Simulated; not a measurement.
# Band structure of Zr₂CO₂

A single layer of Zr₂CO₂ with a hexagonal cell, 4.6 Å from its lowest to its highest nuclei, a = 3.292 Å in the plane. The bands below were calculated with the PBE functional (a plane-wave cutoff of 420 eV and 6 × 6 × 1 k-points). Dots are the computed points. Zero is the top of the valence band.

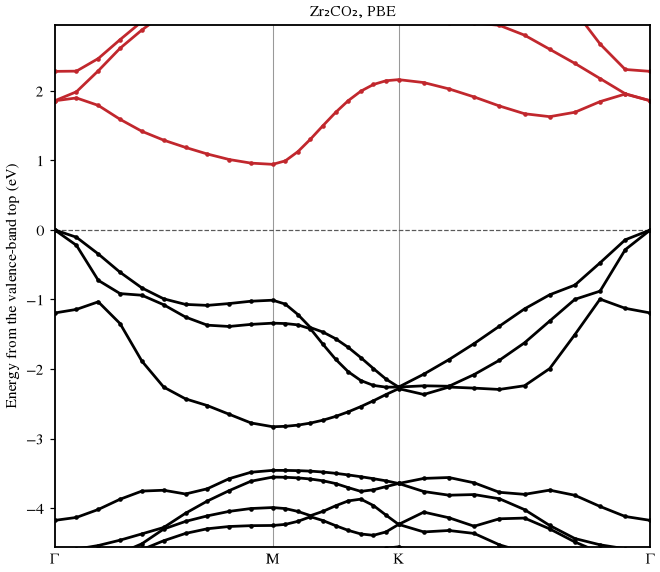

On the lines shown, the highest filled state is at Γ, the lowest empty one at M. That makes an indirect gap of 0.94 eV. Vertical transitions start at 1.86 eV, at Γ. The uppermost set of filled bands, three in number, spans 2.8 eV on these lines. Gaps from PBE tend to fall short of measured ones, often by a third or more.

| point | highest filled (eV) | lowest empty (eV) | difference (eV) |
| --- | --- | --- | --- |
| Γ | 0.00 | 1.86 | 1.86 |
| M | −1.01 | 0.94 | 1.95 |
| K | −2.26 | 2.16 | 4.42 |

Run time: 3 s on 4 threads of Arm Neoverse V1, shared host (SCF and bands, PBE, Zr2CO2, 5 atoms, k-mesh 6×6×1, cutoff 420 eV).
